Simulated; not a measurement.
# Phonon dispersion of PN

PN, cubic, space group Fm3̄m (No. 225), with a = 4.308 Å. Frequencies computed with PBEsol by density-functional perturbation theory on 4 × 4 × 4 wavevectors, at the computed lattice constants.

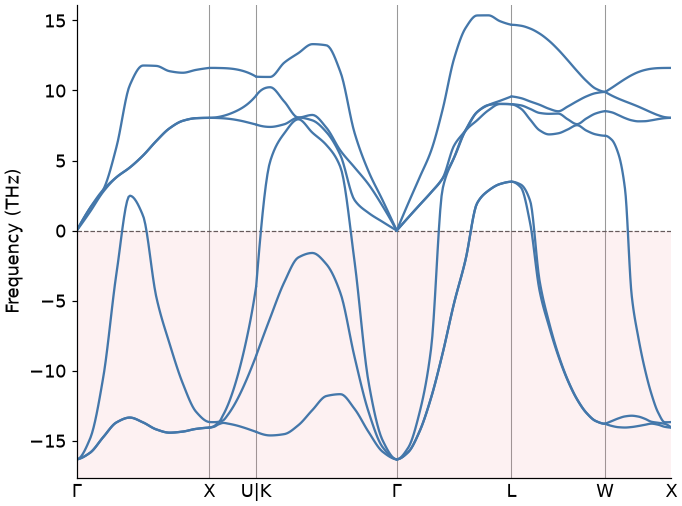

What lies below zero in the plot are imaginary frequencies. Three branches dip below zero; the softest mode has 16.34i THz, at Γ. A static lattice of this kind isn't a minimum of the energy with PBEsol: displacing the atoms along the softest mode lowers it. Interpolated over the whole Brillouin zone, roughly 36 % of the modes are imaginary. The long-range electric field of polar modes is left out; with it some of the branches near Γ would rise. Vibrations at finite temperature, which this calculation leaves out, can still hold such a structure together.

This is a hypothetical crystal: its structure was drawn up for calculations, not measured.

The run (DFPT phonons, PBEsol, PN, 2 atoms, k-mesh 12×12×12, cutoff 420 eV, q-mesh 4×4×4) took 97 s on 8 threads of Arm Neoverse V2, shared host.
